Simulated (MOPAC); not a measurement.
# C2H8BrGeSi (SMILES C[SiH][CH2][GeH2][Br]), step by step

Wanted: a geometry optimisation (doublet C2H8BrGeSi, PM7-HH), then a structure relaxation (doublet C2H8BrGeSi, PM7-HH), then a calculation of the kind “saddle” (doublet C2H8BrGeSi, PM7-HH), then a saddle-point search (doublet C2H8BrGeSi, PM7-HH), then vibrational wavenumbers (doublet C2H8BrGeSi, PM7-HH), then a reaction path (doublet C2H8BrGeSi, PM7-HH) of C2H8BrGeSi. 

Program for the calculation: MOPAC 23.2.5.

9 further runs of the same task are left out: 4 that didn't finish, 5 set aside as unsound or not needed.

## 1. The system as given

C2H8BrGeSi: 13 atoms, total charge 0, spin state doublet. SMILES: `C[SiH][CH2][GeH2][Br]`. The shape comes from GFN2-xTB, which is rough for such elements, and wasn't checked as a minimum. This is one conformer, not always the lowest. The run starts from this shape.

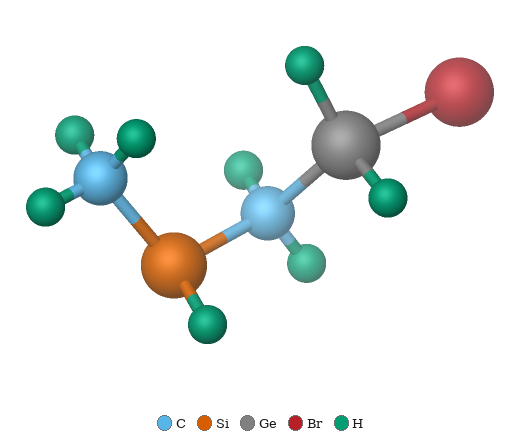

The structure, seen from a chosen angle (carbon blue, silicon orange, germanium grey, bromine red, hydrogen teal).

## 2. A structure relaxation at PM7-HH (run 1)

Contents of mol.mop:

```
PM7-HH RHF CHARGE=0 OPEN(1,1) DOUBLET CYCLES=200 GNORM=0.2 AUX(PRECISION=6) THREADS=1
job C2H8BrGeSi
C[SiH][CH2][GeH2][Br]
C     -1.722110 +1    -0.645220 +1     1.122730 +1
Si     0.083950 +1    -1.213120 +1     0.981800 +1
C      0.815090 +1    -0.689950 +1    -0.696410 +1
Ge     0.914070 +1     1.273450 +1    -0.905190 +1
Br     1.904450 +1     1.767570 +1    -2.908720 +1
H     -2.160840 +1    -0.963180 +1     2.063250 +1
H     -2.337100 +1    -1.043770 +1     0.320110 +1
H     -1.784030 +1     0.442100 +1     1.078850 +1
H      0.907390 +1    -0.688260 +1     2.081360 +1
H      0.222070 +1    -1.091310 +1    -1.519960 +1
H      1.823560 +1    -1.091150 +1    -0.808860 +1
H     -0.429580 +1     1.976520 +1    -0.952520 +1
H      1.763080 +1     1.966320 +1     0.143570 +1
```

Started as:

```sh
mopac mol.mop
```

mol.out:

```text
MOPAC v23.2.5
PM7-HH CALCULATION RESULTS
[...]
 *  GNORM      - EXIT WHEN GRADIENT NORM DROPS BELOW 0.200
[...]
           Empirical Formula: C2 H8 Si Ge Br  =    13 atoms
      MOLECULAR POINT GROUP   :   C1
[...]
 CYCLE:     1 TIME:   0.078 TIME LEFT:  2.00D  GRAD.:   105.504 HEAT:  6.498518
[...]
 CYCLE:   139 TIME:   0.062 TIME LEFT:  2.00D  GRAD.:     0.155 HEAT: -9.663057
[...]
     SCF FIELD WAS ACHIEVED
[...]
          FINAL HEAT OF FORMATION =         -9.66307 KCAL/MOL =     -40.43029 KJ/MOL
          COSMO AREA              =        167.22 SQUARE ANGSTROMS
          COSMO VOLUME            =        172.14 CUBIC ANGSTROMS
          GRADIENT NORM           =          0.15473          =       0.04291 PER ATOM
          IONIZATION POTENTIAL    =          9.186407 EV          STATE:   1 DOUBLET A"
          HOMO (SOMO) LUMO (EV)   =       -9.936 ( -5.141) -1.487
          NO. OF FILLED LEVELS    =         15
          AND NO. OF OPEN LEVELS  =          1
          MOLECULAR WEIGHT        =        212.6647         POINT GROUP:  Cs
[...]
              NET ATOMIC CHARGES AND DIPOLE CONTRIBUTIONS
  ATOM NO.   TYPE          CHARGE      No. of ELECS.   s-Pop       p-Pop       d-Pop
    1          C          -0.594338        4.5943     1.04514     3.54920
    2         Si           0.099017        3.9010     0.81238     2.92292     0.16568
    3          C          -0.575136        4.5751     1.03850     3.53664
    4         Ge           0.098901        3.9011     1.07029     2.83080
    5         Br          -0.272832        7.2728     1.93848     5.33221     0.00214
    6          H           0.177753        0.8222     0.82225
    7          H           0.171964        0.8280     0.82804
    8          H           0.172900        0.8271     0.82710
    9          H           0.068443        0.9316     0.93156
   10          H           0.206247        0.7938     0.79375
   11          H           0.206346        0.7937     0.79365
   12          H           0.120267        0.8797     0.87973
[...]
 DIPOLE           X         Y         Z       TOTAL
 POINT-CHG.    -2.554    -0.804     2.644     3.763
 HYBRID        -0.065     0.564    -0.240     0.616
 SUM           -2.619    -0.240     2.405     3.564
[...]
 * JOB ENDED NORMALLY *
[...]
```

It took 11 s on 1 thread of Arm Neoverse N1, shared host.

Steps, from the record of the run:

| step | energy from the first frame kept (eV) | largest force (eV/Å) |
| --- | --- | --- |
| 0 | 0.0000 | 2.6694 |
| 6 | -0.5476 | 0.2853 |
| 12 | -0.6228 | 0.1358 |
| 18 | -0.6464 | 0.1123 |
| 24 | -0.6574 | 0.0551 |
| 30 | -0.6589 | 0.0114 |
| 36 | -0.6591 | 0.0090 |
| 42 | -0.6596 | 0.0219 |
| 48 | -0.6623 | 0.0435 |
| 54 | -0.6740 | 0.0859 |
| 60 | -0.6804 | 0.0435 |
| 66 | -0.6850 | 0.0626 |
| 72 | -0.6930 | 0.0654 |
| 78 | -0.6967 | 0.0936 |
| 84 | -0.6983 | 0.0388 |
| 90 | -0.6986 | 0.0201 |
| 96 | -0.6997 | 0.0155 |
| 102 | -0.7002 | 0.0138 |
| 108 | -0.7000 | 0.0535 |
| 114 | -0.7002 | 0.0654 |
| 120 | -0.7005 | 0.0066 |
| 126 | -0.7004 | 0.0212 |
| 132 | -0.7006 | 0.0237 |
| 138 | -0.7008 | 0.0033 |

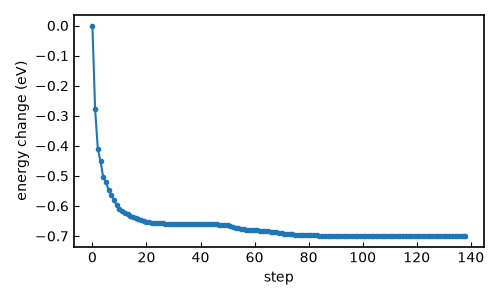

Energy along the run.

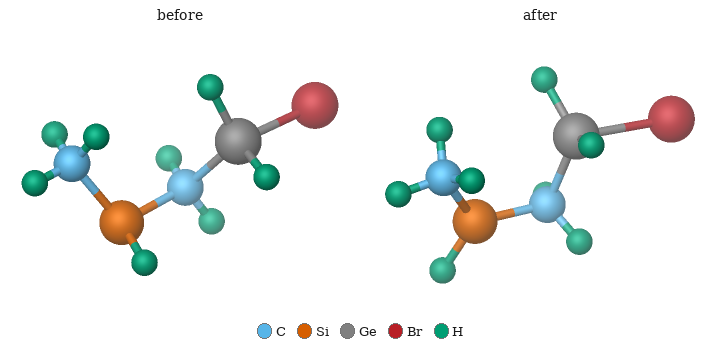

Before and after, at one scale.

After the run. Bond lengths: C1–Si2 1.830 Å, Si2–C3 1.813 Å, C3–Ge4 1.917 Å, Ge4–Br5 2.399 Å, C1–H6 1.125 Å, C1–H7 1.124 Å, C1–H8 1.124 Å, Si2–H9 1.440 Å, C3–H10 1.123 Å, C3–H11 1.123 Å, Ge4–H12 1.508 Å, Ge4–H13 1.508 Å. Some angles: C1–Si2–C3 120.9°, Si2–C3–Ge4 107.8°, C3–Ge4–Br5 104.2°, C1–Si2–H9 120.1°, C3–Si2–H9 119.1°, Si2–C1–H6 110.3°, Si2–C1–H7 111.3°, Si2–C1–H8 111.1°, Si2–C3–H10 112.1°, Si2–C3–H11 112.0°.

## 3. Base: a geometry optimisation at PM7-HH (run 2)

Contents of job.mop:

```
PM7-HH GNORM=0.2 RHF DOUBLET OPEN(1,1) CYCLES=200 THREADS=1 AUX(PRECISION=6)


C     -1.722110 1    -0.645220 1     1.122730 1
Si     0.083950 1    -1.213120 1     0.981800 1
C      0.815090 1    -0.689950 1    -0.696410 1
Ge     0.914070 1     1.273450 1    -0.905190 1
Br     1.904450 1     1.767570 1    -2.908720 1
H     -2.160840 1    -0.963180 1     2.063250 1
H     -2.337100 1    -1.043770 1     0.320110 1
H     -1.784030 1     0.442100 1     1.078850 1
H      0.907390 1    -0.688260 1     2.081360 1
H      0.222070 1    -1.091310 1    -1.519960 1
H      1.823560 1    -1.091150 1    -0.808860 1
H     -0.429580 1     1.976520 1    -0.952520 1
H      2.769459 1     2.373096 1    -2.871597 1
```

Started as:

```sh
mopac job.mop
```

job.out:

```text
MOPAC v23.2.5
PM7-HH CALCULATION RESULTS
[...]
 *  GNORM      - EXIT WHEN GRADIENT NORM DROPS BELOW 0.200
[...]
           Empirical Formula: C2 H8 Si Ge Br  =    13 atoms
      MOLECULAR POINT GROUP   :   C1
[...]
 CYCLE:     1 TIME:   0.086 TIME LEFT:  2.00D  GRAD.:   692.517 HEAT:  131.8999
[...]
 CYCLE:    91 TIME:   0.070 TIME LEFT:  2.00D  GRAD.:     0.189 HEAT:  26.70906
[...]
     SCF FIELD WAS ACHIEVED
[...]
          FINAL HEAT OF FORMATION =         26.70905 KCAL/MOL =     111.75068 KJ/MOL
          COSMO AREA              =        165.84 SQUARE ANGSTROMS
          COSMO VOLUME            =        169.83 CUBIC ANGSTROMS
          GRADIENT NORM           =          0.18850          =       0.05228 PER ATOM
          IONIZATION POTENTIAL    =          8.671474 EV          STATE:   1 DOUBLET A
          HOMO (SOMO) LUMO (EV)   =       -7.673 ( -4.640) -1.760
          NO. OF FILLED LEVELS    =         15
          AND NO. OF OPEN LEVELS  =          1
          MOLECULAR WEIGHT        =        212.6647         POINT GROUP:  C1
[...]
              NET ATOMIC CHARGES AND DIPOLE CONTRIBUTIONS
  ATOM NO.   TYPE          CHARGE      No. of ELECS.   s-Pop       p-Pop       d-Pop
    1          C          -0.588680        4.5887     1.04476     3.54392
    2         Si           0.093688        3.9063     0.80270     2.93380     0.16981
    3          C          -0.627734        4.6277     1.02553     3.60221
    4         Ge          -0.358782        4.3588     0.91322     3.44556
    5         Br           0.189065        6.8109     1.86318     4.94437     0.00339
    6          H           0.179864        0.8201     0.82014
    7          H           0.181120        0.8189     0.81888
    8          H           0.178906        0.8211     0.82109
    9          H           0.077733        0.9223     0.92227
   10          H           0.207513        0.7925     0.79249
   11          H           0.200196        0.7998     0.79980
   12          H           0.080647        0.9194     0.91935
[...]
 DIPOLE           X         Y         Z       TOTAL
 POINT-CHG.     2.741     2.294    -1.963     4.078
 HYBRID         0.381     0.675    -0.380     0.864
 SUM            3.122     2.970    -2.343     4.905
[...]
 * JOB ENDED NORMALLY *
[...]
```

It took 6.9 s on 1 thread of Arm Neoverse N1, shared host.

Steps, from the record of the run:

| step | energy from the first frame kept (eV) | largest force (eV/Å) |
| --- | --- | --- |
| 0 | 0.0000 | 21.1255 |
| 4 | -4.0214 | 0.8747 |
| 8 | -4.1780 | 0.6925 |
| 12 | -4.3615 | 0.4687 |
| 16 | -4.4158 | 0.1287 |
| 20 | -4.4324 | 0.1066 |
| 24 | -4.4417 | 0.0974 |
| 28 | -4.4558 | 0.1029 |
| 32 | -4.4708 | 0.1240 |
| 36 | -4.4869 | 0.2857 |
| 40 | -4.4988 | 0.1553 |
| 44 | -4.5112 | 0.1044 |
| 48 | -4.5196 | 0.0768 |
| 52 | -4.5250 | 0.0644 |
| 56 | -4.5319 | 0.1026 |
| 60 | -4.5465 | 0.0933 |
| 64 | -4.5535 | 0.1934 |
| 68 | -4.5569 | 0.0976 |
| 72 | -4.5605 | 0.0808 |
| 76 | -4.5610 | 0.0485 |
| 80 | -4.5613 | 0.0118 |
| 84 | -4.5615 | 0.0057 |
| 88 | -4.5615 | 0.0058 |
| 90 | -4.5615 | 0.0038 |

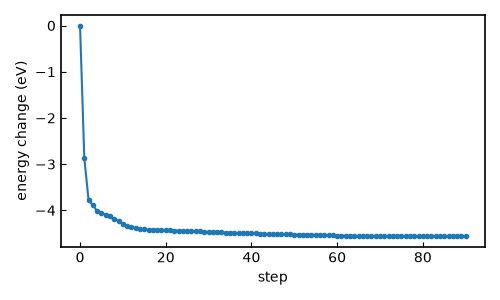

Energy along the run.

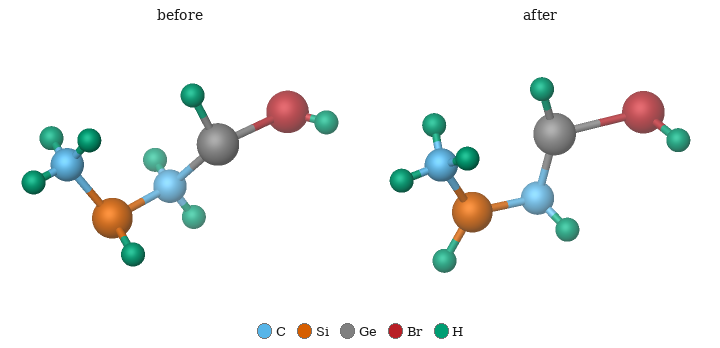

Before and after, at one scale.

After the run. Bond lengths: C1–Si2 1.835 Å, Si2–C3 1.827 Å, C3–Ge4 1.818 Å, Ge4–Br5 2.448 Å, C1–H6 1.124 Å, C1–H7 1.126 Å, C1–H8 1.125 Å, Si2–H9 1.441 Å, C3–H10 1.121 Å, C3–H11 1.118 Å, Ge4–H12 1.431 Å, Br5–H13 1.462 Å. Some angles: C1–Si2–C3 121.0°, Si2–C3–Ge4 102.3°, C3–Ge4–Br5 105.4°, C1–Si2–H9 119.0°, C3–Si2–H9 120.0°, Si2–C1–H6 110.5°, Si2–C1–H7 110.8°, Si2–C1–H8 110.9°, Si2–C3–H10 111.4°, Si2–C3–H11 111.4°. A long bond or contact: Si2–Ge4 2.839 Å.

## 4. A calculation of the kind “saddle” at PM7-HH (run 3)

Contents of job.mop:

```
PM7-HH XYZ RHF SADDLE DOUBLET AUX(PRECISION=9) THREADS=1
C2H8BrGeSi
C[SiH][CH2][GeH2][Br]
C     -1.357364    -0.199777     1.386017
Si    -0.000257    -1.244507     0.739969
C      1.105146    -0.633422    -0.560121
Ge     0.505355     1.116113    -1.062761
Br     2.047919     1.799067    -2.767871
H     -1.944206    -0.759322     2.166348
H     -2.070291     0.094891     0.569061
H     -0.956308     0.734425     1.864854
H      0.209601    -2.565401     1.272423
H      1.092075    -1.290663    -1.470039
H      2.168539    -0.558954    -0.208127
H     -0.813615     1.155238    -1.792647
H      0.693980     2.184694    -0.015738

C     -1.420476    -0.178561     1.214306
Si     0.077512    -1.151774     0.792999
C      1.206852    -0.609955    -0.537349
Ge     0.424135     0.928418    -1.108129
Br     1.899757     1.796061    -2.858356
H     -1.980716    -0.664348     2.058929
H     -2.114448    -0.110006     0.330482
H     -1.145579     0.864788     1.534322
H      0.356342    -2.358892     1.528018
H      1.256126    -1.364683    -1.364101
H      2.239468    -0.428372    -0.147915
H     -0.638130     1.886483    -1.065263
H      2.877824     2.552598    -2.078611
```

Started as:

```sh
mopac job.mop
```

job.out:

```text
MOPAC v23.2.5
PM7-HH CALCULATION RESULTS
[...]
           Empirical Formula: C2 H8 Si Ge Br  =    13 atoms
      MOLECULAR POINT GROUP   :   Cs
[...]
 GRADIENT NORM       0.184343
[...]
 GRADIENT NORM       1.104494
[...]
          GRADIENT NORM           =          4.83358          =       1.34059 PER ATOM
[...]
          NO. OF FILLED LEVELS    =         15
[...]
     SCF FIELD WAS ACHIEVED
[...]
          FINAL HEAT OF FORMATION =         36.84775 KCAL/MOL =     154.17099 KJ/MOL
          COSMO AREA              =        167.23 SQUARE ANGSTROMS
          COSMO VOLUME            =        172.09 CUBIC ANGSTROMS
          GRADIENT NORM           =          4.33053          =       1.20107 PER ATOM
  TO REDUCE GNORM FURTHER, TRY ADDING KEYWORD 'NOANCI' AND RE-RUN THE JOB
          IONIZATION POTENTIAL    =          8.995280 EV          STATE:   1 DOUBLET A
          HOMO (SOMO) LUMO (EV)   =       -8.065 ( -4.963) -2.304
          NO. OF FILLED LEVELS    =         15
          AND NO. OF OPEN LEVELS  =          1
          MOLECULAR WEIGHT        =        212.6647         POINT GROUP:  C1
[...]
              NET ATOMIC CHARGES AND DIPOLE CONTRIBUTIONS
  ATOM NO.   TYPE          CHARGE      No. of ELECS.   s-Pop       p-Pop       d-Pop
    1          C          -0.587259        4.5873     1.04506     3.54220
    2         Si           0.100387        3.8996     0.80399     2.92695     0.16868
    3          C          -0.629086        4.6291     1.02753     3.60155
    4         Ge          -0.218354        4.2184     0.98726     3.23109
    5         Br          -0.099441        7.0994     1.93499     5.16176     0.00269
    6          H           0.181410        0.8186     0.81859
    7          H           0.182533        0.8175     0.81747
    8          H           0.174023        0.8260     0.82598
    9          H           0.076550        0.9235     0.92345
   10          H           0.216621        0.7834     0.78338
   11          H           0.207166        0.7928     0.79283
   12          H           0.090009        0.9100     0.90999
[...]
 DIPOLE           X         Y         Z       TOTAL
 POINT-CHG.     0.835     0.997     0.523     1.402
 HYBRID        -0.244     0.101    -0.777     0.821
 SUM            0.591     1.098    -0.254     1.272
[...]
 * JOB ENDED NORMALLY *
[...]
```

Wall time 81 s (1 thread of Arm Neoverse N1, shared host).

[end of part 1 of 2]
